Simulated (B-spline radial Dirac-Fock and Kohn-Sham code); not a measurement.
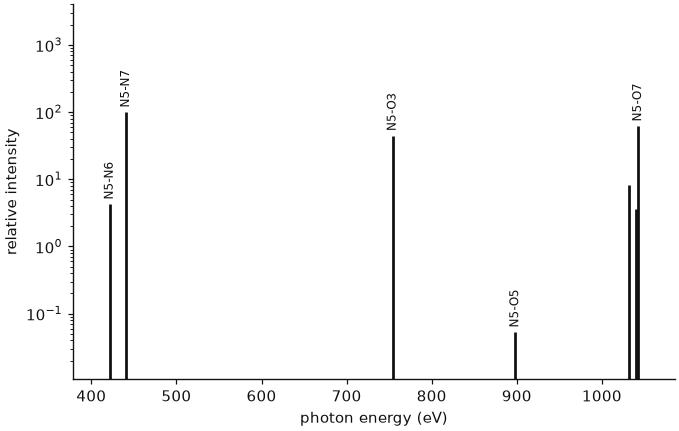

X-ray emission lines that fill an N5 (4d5/2) hole, as sticks, on a logarithmic intensity axis. Multiplet splitting by the open shell is left out. The figure is for the ion Md³⁺ ([Rn] 5f10 7s2), which is not the ground configuration. The calculation used independent-particle rates on relativistic LDA orbitals of the hole state (multipoles to L = 3), energies from Dirac–Fock ΔSCF (a radial B-spline solver). Widths ruled by Coster–Kronig decay come out up to twice the measured ones in this model.

### What multipole carries the N5-O5 line?

E2; it is forbidden as an electric dipole and holds 0.024 % of the emission.

### How far apart are N5-N7 and N5-O7, and what is their intensity ratio?

602 eV apart, with N5-O7 at 0.62 of the intensity of N5-N7.

### Which line is the strongest, where is it and what share of the photons does it carry?

N5-N7 at 440.6 eV, 44.9 % of the radiative decays.

### What are the natural width, lifetime and fluorescence yield of the N5 hole?

Width 6.09 eV, lifetime 0.108 fs, fluorescence yield 0.00103.
